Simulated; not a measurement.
## Electronic structure of F$_{2}$GaNO$_{2}$ (SMILES [F][Ga-]1([F])[O]N=[O+]1) in real space

The calculation's input:

```
crystal:
  periodic: [false, false, false]
  atoms:
    - {symbol: F, position_ang: [-1.410630, 0.111618, 1.955319]}
    - {symbol: F, position_ang: [-2.462451, -1.494243, -0.400804]}
    - {symbol: Ga, position_ang: [-2.435516, -0.061691, 0.570880]}
    - {symbol: "N", position_ang: [-3.900286, 1.786610, -0.034994]}
    - {symbol: O, position_ang: [-4.223612, 0.864830, 0.737636]}
    - {symbol: O, position_ang: [-2.737833, 1.649562, -0.460533]}
basis:
  gaussian:
    orbitals: def2-TZVPD
output: {forces: true, orbitals: {seedname: orbitals}}
hamiltonian:
  xc: {name: PBE0}
total_charge: 0
```

Command:

```sh
dft run input.yaml --threads 1 --pin off --max-ram 2610MiB --events-out events.jsonl --progress --plain --runs-dir runs
```

Geometry: PBE0-D3(BJ)/def2-SVP.

Level of theory: isolated molecule in a Gaussian basis; Kohn-Sham density functional theory, functional PBE0.

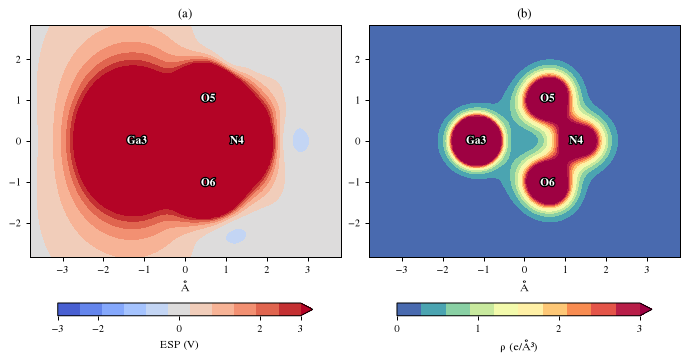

Figure 1. (a) electrostatic potential; (b) electron density on the plane of atoms Ga3, O5 and N4.

**Interpret the plot.**

- The plane passes through Ga, N and O nuclei.
- N–O (1.25 Å): ρ is about 3.3 e/Å³ halfway.
- Ga–O (2.02 Å): ρ is about 0.57 e/Å³ halfway.
- In this plane, outside the dense part of the molecule, the potential is most negative (−0.3 V) near O5 and O6.

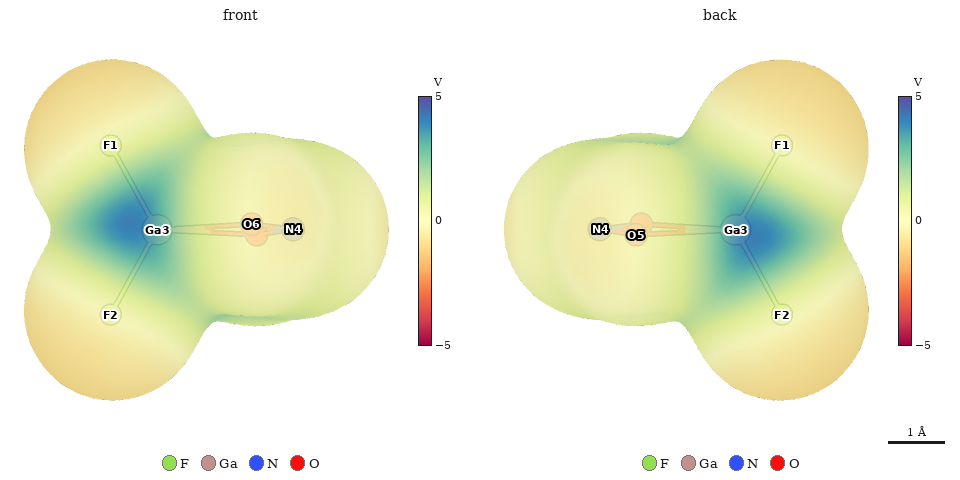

Figure 2. The electrostatic potential painted on the density surface at 0.002 e/bohr³, seen from the front and from behind; red is negative and blue positive.

**Describe the electrostatic potential map.**

The most negative region (about −0.9 V, or −21 kcal/mol for a unit charge) lies over F1 and F2, the most positive (about +4.0 V, or +92 kcal/mol for a unit charge) over Ga3.

**How polar is the molecule by this calculation?**

Its dipole moment is 0.87 D.

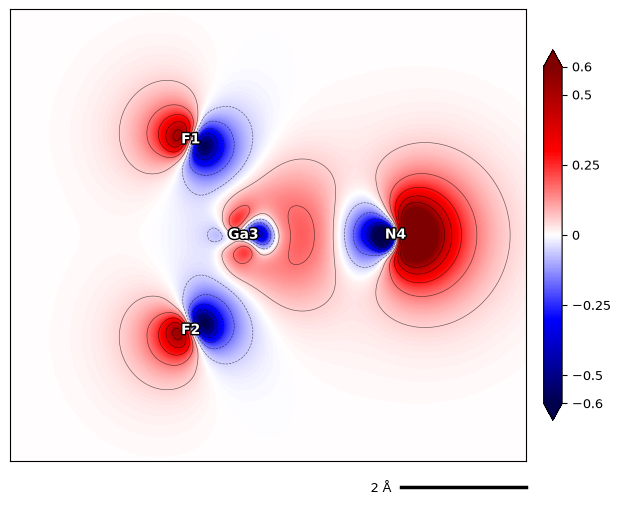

Figure 3. The HOMO on the plane of atoms F1, Ga3 and F2 (values in Å⁻³ᐟ²; the overall sign is arbitrary).

**Where does this orbital lie, and at what energy?**

By Hirshfeld shares it lies mainly on N4 (about 45 %), O5 (about 20 %), O6 (about 20 %), Ga3 (about 10 %), F1 (about 5 %) and F2 (about 5 %). Its energy is −10.06 eV.

Time and hardware: the run behind this (6 atoms in its input) took 15 s (wall time) on one thread of Intel Xeon 6975P-C (Granite Rapids). The host was shared, so the time is rough. The program was a development build.
